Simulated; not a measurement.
SrSn$_{2}$As$_{2}$: geometry relaxation (part 1 of 2)

System: SrSn$_{2}$As$_{2}$ (I4/mmm, 5 atoms in the cell).
Method: DFT, r2SCAN+rVV10, plane waves, PAW, no spin polarisation.

The structure was built on a prototype by a generator; it need not be a known phase. The geometry comes from this level: PBEsol. Figures and captions count atoms from 1; the log counts them from 0 in places.

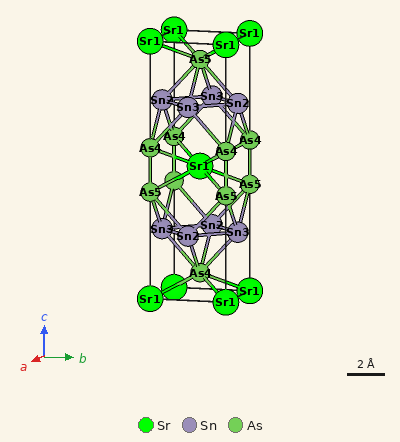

Figure 1. The input geometry (ball-and-stick view of the cell 2 times as large as that of the calculation, set on its symmetry axes, seen slightly off an axis; atoms are numbered from 1 in the order of the input).

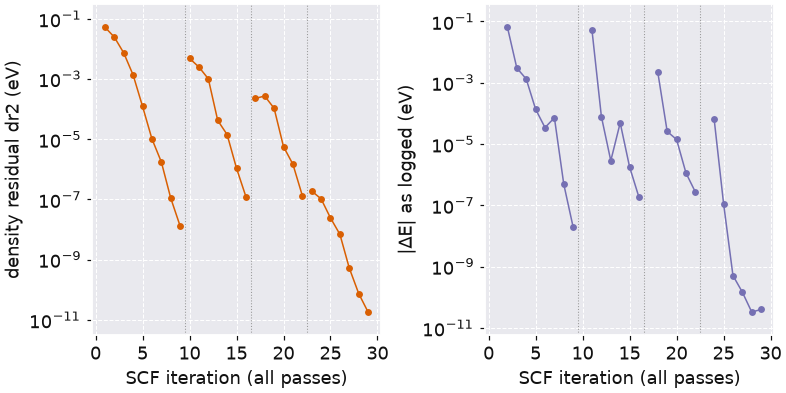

Figure 2. Convergence of the self-consistent field: density residual dr2 and size of the energy change against the SCF iteration. The dotted lines part the SCF passes of the relaxation: geometry steps, rejected trials and re-solves on a re-selected basis. The passes take 9, 7, 6 and 7 iterations.

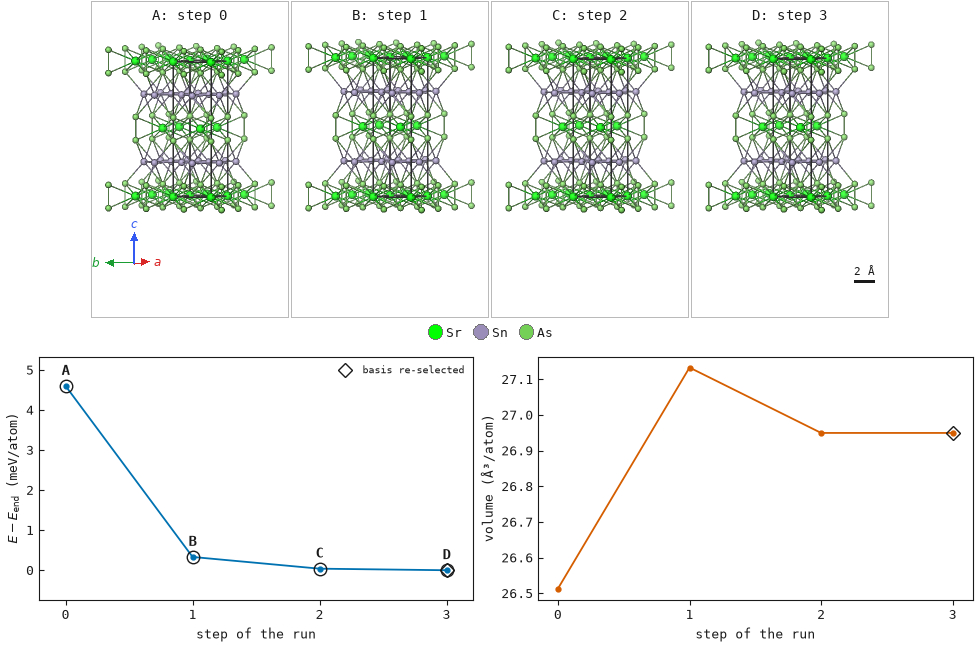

Figure 3. Frames of the relaxation (ball-and-stick view of the cell 2 times as large as that of the calculation, set on its symmetry axes, repeated 2 × 2 × 1, with bonded neighbours outside it, seen at an oblique angle) above the curves, on which the letters mark them (the first geometry is step 0 here and step 1 in the log).

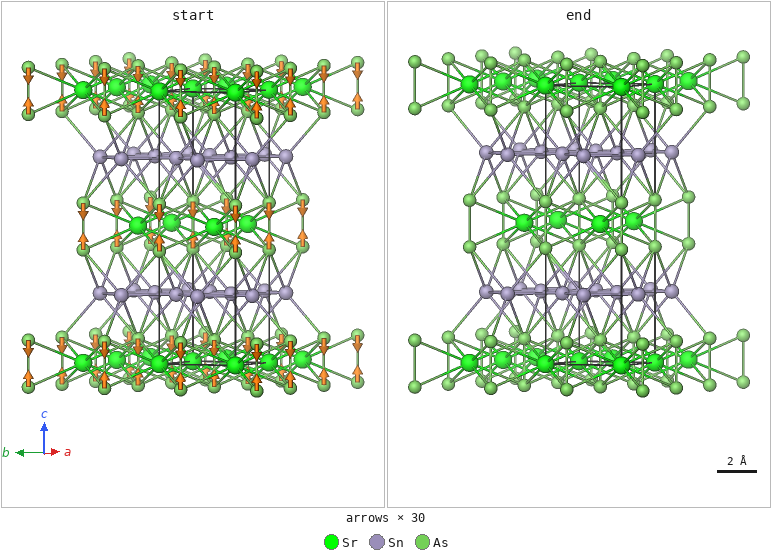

Figure 4. Before (left) and after (right) the relaxation, at one scale (ball-and-stick view of the cell 2 times as large as that of the calculation, set on its symmetry axes, repeated 2 × 2 × 1, with bonded neighbours outside it, seen at an oblique angle). The orange arrows give the displacements (without the part carried along by the change of the cell), magnified 30 times. The largest moves relative to the cell, 0.031 Å, are those of As4 and As5. Sn and Sr stay in place. The drawn cell changes as follows: a = b 4.324 → 4.314 Å (−0.2 %), c 14.181 → 14.481 Å (+2.1 %); the volume changes by +1.6 %. Distances before and after: Sn2–As4 3.175 → 3.230 Å, As4–As5 2.441 → 2.431 Å, Sr1–As4 3.292 → 3.284 Å, Sn2–Sn3 3.057 → 3.050 Å. The space group stays I4/mmm (No. 139). Over 2 geometry steps the energy falls by 4.6 meV per atom. Largest force component: 0.25 eV/Å at the start, 0.0033 eV/Å at the end. Pressure: 0.78 GPa at the start and 0.01 GPa at the end. A last SCF at the same geometry on a re-selected plane-wave basis shifts the energy by next to nothing (0.0 meV per atom). (Atoms are counted from 1 in the order of the input.)

The input that produced these results follows, with the program's output.

## Input file
```yaml
crystal:
  lattice:
    - [-2.1619322766, 2.1619322766, 7.0906361698]
    - [2.1619322766, -2.1619322766, 7.0906361698]
    - [2.1619322766, 2.1619322766, -7.0906361698]
  atoms:
    - { symbol: Sr, position: [0.0, 0.0, 0.0] }
    - { symbol: Sn, position: [0.75, 0.25, 0.5] }
    - { symbol: Sn, position: [0.25, 0.75, 0.5] }
    - { symbol: As, position: [0.5860721042, 0.5860721042, 0.0] }
    - { symbol: As, position: [0.4139278958, 0.4139278958, 0.0] }
kpoints:
  mp_grid: { grid: [8, 8, 8] }
hamiltonian:
  xc: r2scan
  dispersion: rvv10
scf:
  occupations: { method: fermi_dirac, width: 0.03 }
relax:
  f_tol: 0.01
  cell: {}
  max_steps: 120
```

Run as:
```bash
dft run input.yaml --threads 2 --pin off --max-ram 2211MiB --backend cpu --events-out ev --progress --plain --runs-dir out
```

## The program's output
```
basis.fft_grid_basis auto: the FFT boxes are laid along the combinations [[1, 0, 1], [0, 1, 1], [0, 0, 1]] of the cell's own vectors, 4.324, 4.324 and 7.722 Å long. The dense box has 36×36×64 points. Along the cell's own vectors, as sized, it would have 64×64×64, 3.16 times as many. Of the 16 symmetry operations that the crystal satisfies within crystal.symmetry.tolerance (time reversal apart; of a slab, those that keep its plane) the dense box along the cell's own vectors carries 16, and the one as laid loses 12 of those. basis.fft_grid_basis: typed keeps the cell's own vectors: state it where this run's energies or levels are differenced outside the engine with another run's, or held beside a run that keeps those vectors.
Engine: dft, aarch64-unknown-linux-gnu
Pseudopotentials: kind: paw
Pseudopotential: Sr, paw, valence charge 10, recommended cutoff 500 eV (meta_gga), Sr.paw
Pseudopotential: Sn, paw, valence charge 14, recommended cutoff 500 eV (meta_gga), Sn.paw
Pseudopotential: As, paw, valence charge 15, recommended cutoff 500 eV (meta_gga), As.paw
Functional definition: r2SCAN+rVV10
  parameter k0 = 0.174
  parameter k1 = 0.065
  parameter a1 = 4.9479
  exchange = r2scan_x(k0 = k0, k1 = k1, a1 = a1)
  correlation = r2scan_c + rvv10(11.95, 0.0093)
Crystal: 5 atoms, lattice volume = 132.565 Å³
Basis set: ecut = 500 eV, 3337 PW (Γ), FFT grids on a1+a3, a2+a3, a3, exchange–correlation on 144×144×256 points (64 copies of the dense FFT grid, shifted against one another)
Bands: 41, of which v1, the nominal top of the filled ones, is band 34 counted from 1 (33 counted from 0)
Symmetry: 16 space group operations
Space group: I4/mmm (ITA 139), of the structure as read, at distance tolerance 5.1e-5 Å
k-points: 59 of 512
Non-local potential: Sr, projectors of the file, l = 0: 3, l = 1: 2, l = 2: 2
Non-local potential: Sn, projectors of the file, l = 0: 2, l = 1: 2, l = 2: 2, l = 3: 2
Non-local potential: As, projectors of the file, l = 0: 2, l = 1: 2, l = 2: 3, l = 3: 1
PAW form: soft (Blöchl's): semilocal exchange-correlation on the pseudo side does not see the compensation charge
rVV10 density: all electrons in the spheres
PAW frozen core: Sr, regenerated for the run's functional (the file was generated under x = pbe(κ = 0.804, μ = 0.2195149727645171), c = pbe(β = 0.06672455060314922))
PAW frozen core: Sn, regenerated for the run's functional (the file was generated under x = pbe(κ = 0.804, μ = 0.2195149727645171), c = pbe(β = 0.06672455060314922))
PAW frozen core: As, regenerated for the run's functional (the file was generated under x = pbe(κ = 0.804, μ = 0.2195149727645171), c = pbe(β = 0.06672455060314922))
PAW one-centre angular grid: Sr, 302 points (default); XC on 160 Gauss nodes
PAW one-centre angular grid: Sn, 590 points (default); XC on 249 of its mesh's 2787 points in the sphere
PAW one-centre angular grid: As, 590 points (default); XC on 160 Gauss nodes
Initial density: superposition of atomic densities (neutral atoms: chi_scale 0, normalization atom), corrected by the library's trained network
Initial wavefunctions: pseudopotential atomic-orbital guess
Functional: x = r2scan, c = r2scan + rvv10(b = 11.95, C = 0.0093); τ floored in thin density (d = 2e-4 eV/Å³)
SCF iter   1: F=—  HF=-25355.632541 eV  |F-HF|=—  |Δ(HF+E_count)|=         —  Δρ=4.75e-3  dr2=5.25e-2  dr2_τ=7.49e-3  ethr=1.77e-3  ⟨swp⟩=8.5  Hψ=11193  notcnv=0  defer=5
preconditioner: auto → Kerker (q_TF=auto, 2.441 Å⁻¹)  [metal: Δε(μ)=0.058 eV  Ē_g=8.161 eV  σ=0.030 eV  W_gap=0.42  n_scr=32 (ndim 8)  ℏωp=14.4 eV  f_vac=0.000  D(μ)=1.79/eV (n_scr^D=10)]
SCF iter   2: F=—  HF=-25355.697180 eV  |F-HF|=—  |Δ(HF+E_count)|=   6.46e-2  Δρ=3.00e-3  dr2=2.45e-2  dr2_τ=2.40e-4  ethr=7.73e-5  ⟨swp⟩=3.0  Hψ=5386  notcnv=0  defer=103
SCF iter   3: F=—  HF=-25355.694170 eV  |F-HF|=—  |Δ(HF+E_count)|=   3.01e-3  Δρ=1.43e-3  dr2=7.31e-3  dr2_τ=8.11e-5  ethr=3.60e-5  ⟨swp⟩=2.6  Hψ=2977  notcnv=0  defer=103
SCF iter   4: F=—  HF=-25355.692850 eV  |F-HF|=—  |Δ(HF+E_count)|=   1.32e-3  Δρ=5.34e-4  dr2=1.35e-3  dr2_τ=8.45e-6  ethr=1.07e-5  ⟨swp⟩=2.7  Hψ=3433  notcnv=0  defer=103
SCF iter   5: F=—  HF=-25355.692713 eV  |F-HF|=—  |Δ(HF+E_count)|=   1.36e-4  Δρ=1.71e-4  dr2=1.23e-4  dr2_τ=2.29e-6  ethr=1.98e-6  ⟨swp⟩=2.0  Hψ=2648  notcnv=0  defer=103
SCF iter   6: F=—  HF=-25355.692679 eV  |F-HF|=—  |Δ(HF+E_count)|=   3.42e-5  Δρ=6.03e-5  dr2=1.02e-5  dr2_τ=1.30e-7  ethr=1.81e-7  ⟨swp⟩=2.9  Hψ=4487  notcnv=0  defer=103
SCF iter   7: F=—  HF=-25355.692751 eV  |F-HF|=—  |Δ(HF+E_count)|=   7.17e-5  Δρ=2.28e-5  dr2=1.75e-6  dr2_τ=4.38e-8  ethr=1.51e-8  ⟨swp⟩=3.0  Hψ=4387  notcnv=0  defer=103
SCF iter   8: F=—  HF=-25355.692751 eV  |F-HF|=—  |Δ(HF+E_count)|=   4.81e-7  Δρ=6.65e-6  dr2=1.10e-7  dr2_τ=8.44e-10  ethr=2.57e-9  ⟨swp⟩=2.0  Hψ=2882  notcnv=0  defer=103
SCF iter   9: F=-25355.692751 eV  HF=-25355.692751 eV  |F-HF|=4.37e-9  |Δ(HF+E_count)|=   1.90e-8  Δρ=1.79e-6  dr2=1.30e-8  dr2_τ=1.08e-10  ethr=1.47e-10  ⟨swp⟩=5.0  Hψ=8018  notcnv=0
SCF 1 converged in 9 iterations: F = -25355.692751 eV  dr2 = 1.30e-8
  greatest PAW one-centre occupation: 0.999 electrons in one spin orbital (limit 2), on the As atom at site 4 (counted from 0), in its partial waves of l = 2
relax step   1: F+E_penalty+E_count = -25355.69275149 eV  Δ(F+E_penalty+E_count) = +0.000e0 eV  max|allowed force component| = 2.527e-1 eV/Å  Δτ_max = 0.0000 Å  P = +0.784 GPa  Ω = 132.565 Å³  (9 SCF iters, dr2 threshold 1.00e-7 eV, accepted)
Crystal: 5 atoms, lattice volume = 135.664 Å³
Basis set: ecut = 500 eV, 3435 PW (Γ), FFT grids on a1+a3, a2+a3, a3, exchange–correlation on 144×144×256 points (64 copies of the dense FFT grid, shifted against one another)
rVV10 density: all electrons in the spheres
Initial density: handed on by an earlier stage of this run
Initial wavefunctions: those handed on with the density
iter 1 solved again at ethr=6.40e-6 eV; its pass at ethr=3.10e-3 eV (dr2=4.35e-3 eV) is discarded
```

Run time: the r2SCAN+rVV10 relaxation behind this (5 atoms in its input) took 77 s of wall time on 2 threads of Arm Neoverse V2, with a peak memory of 0.94 GiB. The host was shared with other jobs. The program was a development build.
